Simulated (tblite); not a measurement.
Molecular dynamics, with input and output: CH19N5O

- system: CH19N5O
- method: GFN2-xTB Langevin dynamics, gas phase (tblite 0.8.0)

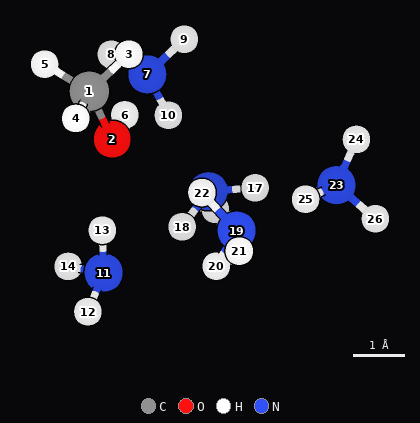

Figure 1. The structure as given in the input (ball-and-stick view, seen at a tilt; atoms are numbered from 1 in the order of the input). Bond lengths as drawn: C–H 1.09 to 1.10 Å, C–O 1.40 Å, H–N 1.01 to 1.03 Å and H–O 1.00 Å.

### Results in brief

- outcome: finished
- mean temperature over the second half: 499 K
- trajectory: 27 frames kept, 1950 fs
- hardware: 1 CPU thread, shared host
- wall time: 58 s
- peak memory: 0.19 GiB

### The input
```
{"job": {"kind": "md", "xc": "GFN2-xTB", "basis": "xTB", "temperature": 500.0, "steps": 4000}, "charge": 0, "multiplicity": 1, "parts": [{"atoms": "0-5", "charge": 0, "multiplicity": 1}, {"atoms": "6-9", "charge": 0, "multiplicity": 1}, {"atoms": "10-13", "charge": 0, "multiplicity": 1}, {"atoms": "14-17", "charge": 0, "multiplicity": 1}, {"atoms": "18-21", "charge": 0, "multiplicity": 1}, {"atoms": "22-25", "charge": 0, "multiplicity": 1}]}
C     -1.898004     1.840093    -0.861317
O     -1.421755     0.645701    -0.304400
H     -1.987286     2.627260    -0.103782
H     -2.886318     1.640451    -1.278047
H     -1.244121     2.197890    -1.663769
H     -0.513071     0.814983     0.080114
N      1.012807     1.094101     0.753847
H      1.814579     1.244180     0.153465
H      1.038156     1.798779     1.480465
H      1.131211     0.178121     1.214663
N     -0.811685    -2.377157    -0.313071
H     -1.566086    -2.911424    -0.728975
H     -1.057548    -1.394135    -0.399285
H      0.006930    -2.524115    -0.893442
N      1.109773    -1.436111     2.049933
H      1.839825    -2.088608     2.312945
H      0.588045    -1.202870     2.897404
H      0.464991    -1.930817     1.437877
N     -2.586938    -0.927822     2.039826
H     -2.196041    -1.805346     1.712720
H     -3.594453    -0.991973     1.942061
H     -2.265051    -0.224554     1.378681
N     -0.720450    -0.718453     4.312275
H     -0.692914     0.220192     4.692217
H     -1.442408    -0.729415     3.585569
H     -1.031779    -1.333854     5.055232
```

The first line tells a small driver script what to run in tblite; the rest is the geometry in Å.

Run as:
```bash
OMP_NUM_THREADS=1 python <driver script> task.json out
```

### The program's output
```
t/fs     T/K      E/eV
    0.0   533.6   -827.32814
   75.0   297.0   -825.89527
  150.0   435.8   -826.10184
  225.0   339.1   -825.45657
  300.0   548.7   -825.86428
  375.0   603.6   -825.57250
  450.0   597.6   -825.34129
  525.0   657.5   -825.56083
  600.0   534.2   -825.25623
  675.0   406.2   -825.55175
  750.0   502.8   -825.79318
  825.0   442.4   -825.80921
  900.0   497.7   -825.75367
  975.0   431.7   -825.42513
 1050.0   455.4   -825.18465
 1125.0   379.1   -825.30037
 1200.0   493.8   -825.28155
 1275.0   523.4   -825.22544
 1350.0   520.8   -825.21708
 1425.0   556.4   -825.39134
 1500.0   555.0   -825.13080
 1575.0   533.1   -825.37657
 1650.0   479.5   -825.43531
 1725.0   470.3   -825.47431
 1800.0   584.3   -825.17440
 1875.0   526.0   -825.13095
 1950.0   475.2   -825.53403
```

### Trajectory as extended XYZ (Å, eV, eV/Å), 4 of the 27 frames kept, from step=0 to step=3900
```
26
Properties=species:S:1:pos:R:3:forces:R:3 step=0 time_fs=0.0 energy=-827.32814 temperature=533.6
C    -1.1707    2.1591   -2.0364   -0.0090   0.0100   0.0110
O    -0.6945    0.9647   -1.4795   -0.0010  -0.0110   0.0000
H    -1.2600    2.9463   -1.2789   -0.0010  -0.0020  -0.0110
H    -2.1590    1.9595   -2.4532    0.0030  -0.0030   0.0040
H    -0.5168    2.5169   -2.8389    0.0080   0.0040  -0.0050
H     0.2142    1.1340   -1.0950    0.0010   0.0030   0.0020
N     1.7401    1.4131   -0.4213    0.0040  -0.0010  -0.0080
H     2.5419    1.5632   -1.0217   -0.0060  -0.0020   0.0050
H     1.7654    2.1178    0.3053    0.0020   0.0030   0.0010
H     1.8585    0.4972    0.0395    0.0000   0.0000   0.0030
N    -0.0844   -2.0581   -1.4882    0.0290  -0.0020  -0.0040
H    -0.8388   -2.5924   -1.9041   -0.0170  -0.0140  -0.0100
H    -0.3303   -1.0751   -1.5744   -0.0020   0.0090   0.0020
H     0.7342   -2.2051   -2.0686   -0.0100   0.0050   0.0100
N     1.8371   -1.1171    0.8748   -0.0010  -0.0220  -0.0050
H     2.5671   -1.7696    1.1378   -0.0150   0.0110  -0.0060
H     1.3153   -0.8838    1.7223    0.0030  -0.0050  -0.0040
H     1.1923   -1.6118    0.2628    0.0130   0.0150   0.0160
N    -1.8596   -0.6088    0.8647   -0.0100  -0.0060   0.0000
H    -1.4687   -1.4863    0.5376   -0.0020   0.0020   0.0020
H    -2.8672   -0.6729    0.7669    0.0120   0.0010   0.0010
H    -1.5378    0.0945    0.2036    0.0010   0.0050  -0.0020
N     0.0068   -0.3994    3.1372    0.0010  -0.0110   0.0060
H     0.0344    0.5392    3.5171    0.0010   0.0040   0.0060
H    -0.7151   -0.4104    2.4104   -0.0050  -0.0040  -0.0030
H    -0.3045   -1.0148    3.8801    0.0040   0.0110  -0.0090
26
Properties=species:S:1:pos:R:3:forces:R:3 step=1350 time_fs=675.0 energy=-825.55175 temperature=406.2
C    -1.3218    3.7932    2.0107    2.1550   0.1390  -1.4250
O    -0.6287    4.1177    0.7968    0.2460   0.0100  -0.7120
H    -2.3023    3.5156    1.7817   -1.4290  -0.7150  -0.0220
H    -1.2505    4.6336    2.6067   -0.4310   1.9170   1.5320
H    -0.6861    3.0663    2.5081   -0.2700  -0.5790  -0.3400
H    -0.8336    4.9943    0.3982   -0.2330  -0.7640   0.8280
N     1.9135    2.0652    1.6535    0.2190   1.2630  -0.5090
H     2.2873    1.1581    1.8626   -0.1780  -0.4580  -0.3260
H     1.3728    2.1166    0.7777    0.3220  -0.5350   0.7010
H     2.7258    2.6751    1.4862   -0.4320  -0.2780   0.2030
N    -0.2837    1.0316   -2.0371    0.8480   1.3810   1.8770
H    -0.1211    2.0216   -1.7681    0.3850  -0.7110  -0.7730
H    -0.3475    0.9128   -3.0141   -0.4030   0.1150  -0.9200
H    -1.1375    0.8954   -1.5401   -0.8100  -0.7970  -0.1210
N     0.9932   -2.6972    0.4155   -2.2320  -1.5610  -0.4450
H     0.2495   -2.5269   -0.3040    0.6900  -0.4300   0.9060
H     1.7306   -2.1652    0.1029    2.0700   1.8690  -0.5680
H     1.3469   -3.6526    0.2942   -0.5550   0.1510   0.1030
N    -2.5539   -0.9020    1.5369   -1.4170  -1.7930  -1.1570
H    -2.1023   -1.6239    0.9405   -0.2050   0.7590   0.3170
H    -1.9181   -0.7804    2.2973   -0.0480  -0.0050   0.7470
H    -3.4646   -1.3949    1.8069    1.6970   1.0690   0.0990
N    -1.5391    1.5804    5.0316   -0.9080   0.7420   0.5700
H    -2.4642    1.2371    4.7351    0.9360  -0.0550  -0.3990
H    -1.7758    2.5045    5.4045    0.2180  -0.2280   0.2540
H    -0.9018    1.8033    4.2806   -0.2370  -0.5050  -0.4210
26
Properties=species:S:1:pos:R:3:forces:R:3 step=2550 time_fs=1275.0 energy=-825.22544 temperature=523.4
C    -0.6263    5.3412    1.6169    0.9080   0.7070   0.7430
O    -1.0651    4.7394    0.4249   -0.0400  -0.7290   0.6550
H     0.2130    6.1214    1.4268   -1.2460  -1.5700   0.1400
H    -0.3558    4.6057    2.4231    0.4870   0.3920  -0.9550
H    -1.4536    5.8646    2.0772   -0.4340   0.6640   0.0650
H    -1.5909    3.9737    0.7437    0.3610   0.5000  -0.7010
N     0.4613    1.7533   -0.6562    2.1780   0.5290   0.1700
H     1.5044    1.5345   -0.7496   -1.8640   0.5670   0.0880
H    -0.0199    0.9448   -1.0121   -0.3340   0.3570  -0.4410
H     0.2808    2.6717   -1.1126   -0.0100  -1.4310   0.2280
N     0.6954    1.7569   -5.3118    0.5110  -2.6690  -2.1460
H     0.7378    0.6973   -5.3083    0.4900   1.2020  -0.1230
H     0.2148    1.8881   -4.4639   -1.1860   1.0130   0.6720
H     0.1793    1.9025   -6.2138    0.1800   0.4550   1.6080
N     0.0218   -3.5575   -0.4553   -0.6280   1.4330  -1.8780
H    -0.5530   -3.6735   -1.3175   -0.1220  -0.7610   1.3410
H     0.8165   -3.1557   -0.9473    0.6290  -0.1440   0.8790
H     0.2486   -4.3911    0.0453    0.0820  -0.5000  -0.3310
N    -2.8810   -1.2842    0.6955    0.4850   1.1280   1.0800
H    -2.1059   -1.5530    0.1305    0.9210   0.0920  -0.2840
H    -2.5696   -1.1744    1.6762   -0.0520   0.0400  -0.8620
H    -3.4520   -2.0787    0.6878   -1.3180  -1.2740   0.0550
N     0.2755   -0.7590    3.9044   -3.1660  -1.8470   0.8100
H     0.3012   -1.3831    4.7414    0.0240   0.8230  -0.4760
H    -0.4814   -1.2553    3.3198    1.3390   1.1550   0.7990
H     1.1163   -0.9356    3.4516    1.8050  -0.1350  -1.1380
26
Properties=species:S:1:pos:R:3:forces:R:3 step=3900 time_fs=1950.0 energy=-825.53403 temperature=475.2
C     0.3976    5.1046    0.1849    0.2810  -0.6010   1.3090
O     0.2163    4.9618    1.6057   -1.8960   1.0100  -1.5800
H     0.9490    5.9768   -0.0500    0.5380   1.0980  -0.1260
H    -0.4891    5.0764   -0.3862   -1.5570   0.4410   0.0900
H     0.9077    4.2656   -0.1978    1.1110  -1.2160  -0.2890
H     0.9750    4.5656    1.9578    1.5070  -0.7840   0.5940
N     1.4109    1.5461    0.6806   -0.1350   0.6150   0.8300
H     0.5716    1.1235    1.1017    0.9470   0.0210  -0.5850
H     1.7011    1.1811   -0.1980   -0.4990  -0.5420  -0.7010
H     2.2303    1.4203    1.2611   -0.2970  -0.0480   0.4610
N    -1.7737    4.0936   -3.5609   -1.5080   0.1790  -0.1760
H    -1.5909    3.0900   -3.5910    0.1900   0.4370   0.4920
H    -1.6840    4.5159   -2.6398    0.5460  -0.5540  -0.0060
H    -2.8006    4.1711   -3.7010    0.7700  -0.0650  -0.3020
N    -0.6257   -4.7344   -2.0717    0.4520   1.1540   1.7280
H    -0.6923   -4.4926   -3.0425    0.3590  -0.0610  -0.1770
H    -0.0357   -4.0431   -1.5376   -0.8780  -0.6930  -1.0760
H    -0.1772   -5.6143   -1.8932    0.0460  -0.3860  -0.4560
N    -3.9578   -2.8669    0.0471   -0.3430  -1.5630   0.5970
H    -4.2137   -3.7462    0.5321   -0.3030   0.7240   0.2140
H    -3.7879   -3.2711   -0.8588    0.2820   0.4490  -0.7660
H    -3.0640   -2.6539    0.4587    0.3920   0.3760  -0.0570
N    -0.7792   -1.8260    3.3753    1.3150   1.5340  -0.2290
H    -1.1967   -2.4794    3.9696   -0.7870  -0.8010   0.3490
H    -1.1553   -0.8926    3.4220   -0.2610  -0.2530   0.1260
H    -0.6007   -2.0786    2.4294   -0.2720  -0.4710  -0.2620
```

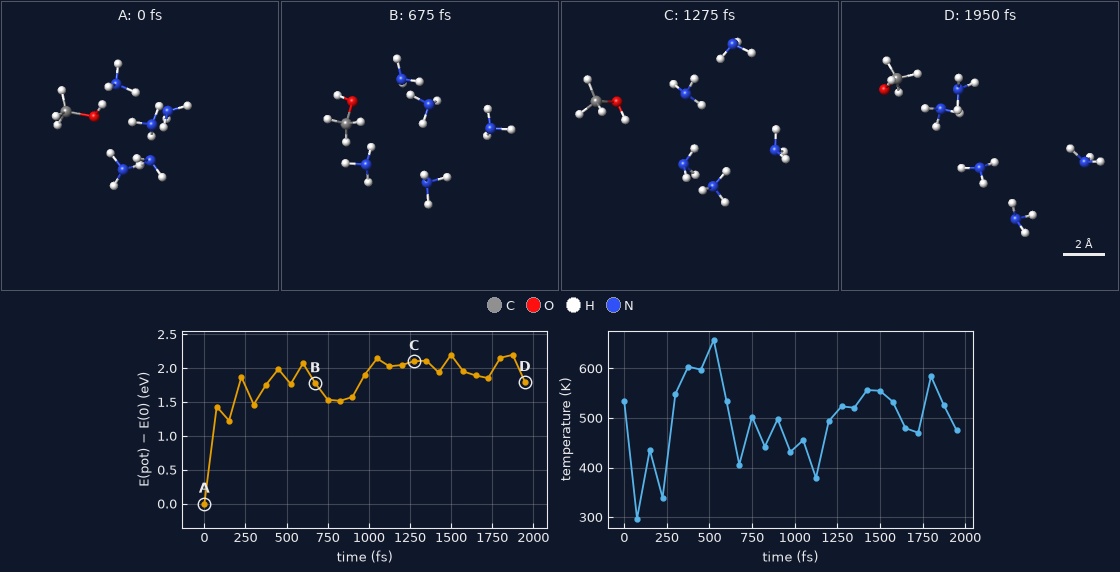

Figure 2. Frames of the molecular dynamics (ball-and-stick, seen at a tilt) above the curves, on which the letters mark them. The trajectory kept here has 27 frames over 1950 fs. The temperature starts at 534 K, ranges from 297 to 658 K and averages 499 K over the second half. The potential energy ends 1.794 eV above its first value. After an unweighted best fit of the last frame on the first, the root-mean-square displacement is 2.93 Å, and H18 has moved furthest (4.71 Å).

Hardware used: one thread of Intel Xeon Platinum 8259CL. The machine was shared with other jobs.
